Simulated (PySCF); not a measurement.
**C3H8F2OSi2 (SMILES CO[SiH2]C([SiH3])=C(F)F): density, localisation and related maps**

```xyz
16

C     2.7424    0.3653   -0.0297
O     1.3571    0.2486    0.0664
Si    0.5116   -0.7650    1.0052
C    -1.2270   -0.2555    0.5105
Si   -1.5634    1.0947   -0.7691
C    -2.2065   -0.8895    1.1056
F    -2.0678   -1.8574    2.0241
F    -3.5177   -0.7050    0.9211
H     3.1856   -0.5644   -0.3936
H     2.9664    1.1694   -0.7311
H     3.1819    0.6004    0.9422
H     0.7757   -0.5384    2.4295
H     0.7911   -2.1696    0.6897
H    -1.0097    2.3486   -0.2570
H    -0.9199    0.7028   -2.0236
H    -3.0073    1.2239   -0.9667
```

Geometry: GFN2-xTB.

All numbers below come from PySCF, CAM-B3LYP/def2-SVPD, SCF density, gas phase.

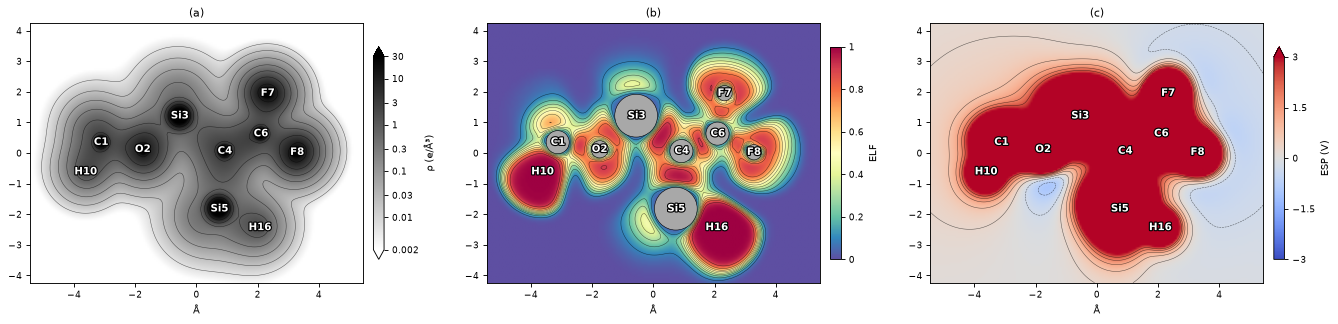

Figure 1. (a) total electron density; (b) electron localisation function; (c) molecular electrostatic potential on the plane of atoms Si3, C4 and Si5. Grey discs cover the atomic cores in the ELF map.

**Describe what can be read from this map.**

The section cuts through C, O, Si, F and H sites.
C–C (1.31 Å): ρ is about 2.4 e/Å³ halfway; the ELF peaks at about 0.90 between the atoms; a short, multiple covalent bond.
C–F (1.34 Å): ρ is about 2.3 e/Å³ halfway; the ELF peaks at about 0.85 between the atoms; a polar covalent bond.
C–O (1.39 Å): the density is about 2.1 e/Å³ at the midpoint, with its minimum of 1.7 e/Å³ about 0.5 Å from C; the ELF peaks at about 0.90 between the atoms, as expected for a shared but strongly polarised pair.
Si–O (1.62 Å): the density is about 1.2 e/Å³ at the midpoint; the ELF peaks at about 0.85 between the atoms; a short, strongly polar bond.
C–Si (1.88 Å): ρ at the midpoint is about 0.94 e/Å³; the ELF peaks at about 0.95 between the atoms, as expected for localised, covalent bonding.
The ELF also peaks beside O2, F8 and F7, away from the bonds: lone-pair regions.
In this plane, outside the dense part of the molecule, the potential is most negative (−1.0 V) near O2.

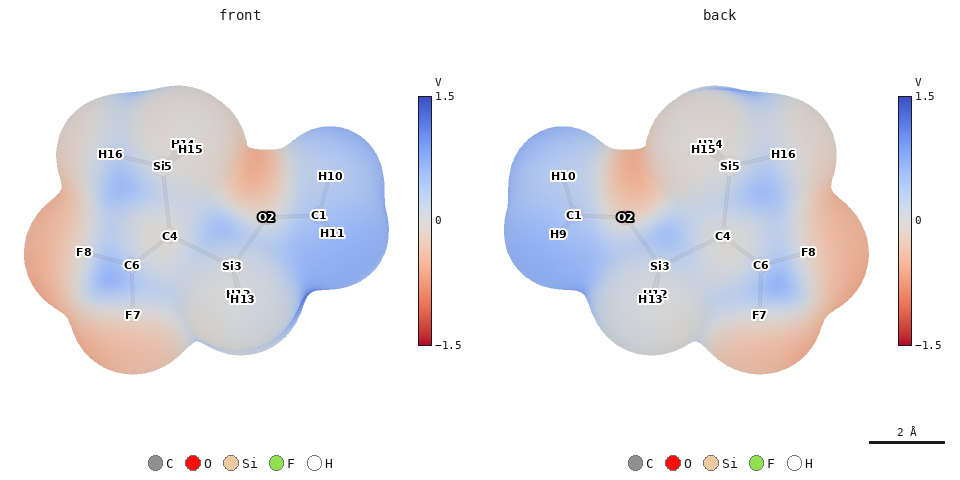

Figure 2. The electrostatic potential painted on the density surface at 0.001 e/bohr³, seen from the front and from behind; the colour scale runs from red (negative) to blue (positive).

**Where is the surface potential most negative and most positive?**

The most negative region (about −0.6 V) lies over O2, F7 and F8, the most positive (about +1.0 V) over Si3.

**How polar is the molecule by this calculation?**

Its dipole moment is 2.42 D.

Time and hardware: the TDDFT CAM-B3LYP/def2-SVPD run behind this (16 atoms in its input) took 2.1 min on one thread of Arm Neoverse N1, with a peak memory of 1.1 GiB. The host was shared, so the time is rough.
